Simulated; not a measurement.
## A ladder of methods for BNH2Cl (SMILES N[B]Cl)

The species is BNH2Cl (5 atoms), meant as a doublet with charge 0. SMILES: `N[B]Cl`. The shape is that of a PBE0-D4/def2-TZVP optimisation. This is one conformer, not always the lowest.

```xyz
5

N    -0.3340    0.4121   -0.2567
B    -0.0984   -0.5446    0.7044
Cl    1.3432   -1.5262    0.7846
H    -1.1767    0.9599   -0.2731
H     0.3158    0.6251   -1.0006
```

Each level gives the energy change with the N1–H5 bond stretched from 1.010 to 1.516 Å (eV). The values are calculated.

```json
{"level": "USVWN5/STO-3G", "kind": "LDA", "program": "unnamed code", "value (eV)": "2.04", "less FCI/STO-3G": "-0.07", "CPU time (all runs)": "2.3 s"}
{"level": "U-r2SCAN/STO-3G", "kind": "meta-GGA", "program": "unnamed code", "value (eV)": "2.18", "less FCI/STO-3G": "+0.07", "CPU time (all runs)": "10 s"}
{"level": "UB3LYP/STO-3G", "kind": "global hybrid", "program": "unnamed code", "value (eV)": "2.19", "less FCI/STO-3G": "+0.08", "CPU time (all runs)": "4.2 s"}
{"level": "UPBE0/STO-3G", "kind": "global hybrid", "program": "unnamed code", "value (eV)": "2.37", "less FCI/STO-3G": "+0.26", "CPU time (all runs)": "3.9 s"}
{"level": "UCAM-B3LYP/STO-3G", "kind": "range-separated hybrid", "program": "unnamed code", "value (eV)": "2.40", "less FCI/STO-3G": "+0.29", "CPU time (all runs)": "5 s"}
{"level": "UHSE06/STO-3G", "kind": "range-separated hybrid", "program": "unnamed code", "value (eV)": "2.36", "less FCI/STO-3G": "+0.25", "CPU time (all runs)": "5.2 s"}
{"level": "UBCCD(T)/STO-3G", "kind": "coupled cluster or CI", "program": "unnamed code", "value (eV)": "2.13", "less FCI/STO-3G": "+0.02", "CPU time (all runs)": "0.87 s"}
{"level": "UCCSD(T)/STO-3G", "kind": "coupled cluster or CI", "program": "unnamed code", "value (eV)": "2.13", "less FCI/STO-3G": "+0.02", "CPU time (all runs)": "0.64 s"}
{"level": "FCI/STO-3G", "kind": "exact in the basis", "program": "unnamed code", "value (eV)": "2.11", "less FCI/STO-3G": "0.00", "CPU time (all runs)": "2.3 min"}
```

FCI/STO-3G is exact within its basis and frozen core, so for wave-function methods in that basis the difference is their error; functionals converge differently with the basis, so for them it is only a difference. The first shape isn't each level's own minimum. The values span 2.04 to 2.40 eV. Spin contamination of the reference (⟨S²⟩ at least 0.1 too high) touches UBCCD(T)/STO-3G, UCCSD(T)/STO-3G. All rows use very small basis sets, so even the best lies far from the true value. CPU times are rough (shared hosts): they show what a rung costs within a factor of a few.

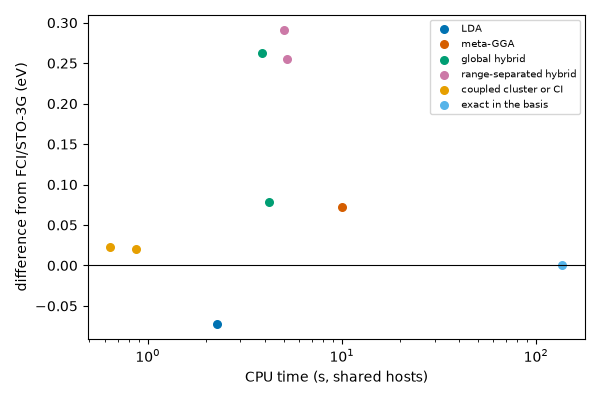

Difference from FCI/STO-3G against processor time, one point a level.

Hardware for the timed runs behind this: one thread of Arm Neoverse V1. The machines were shared, and the program was a development build.
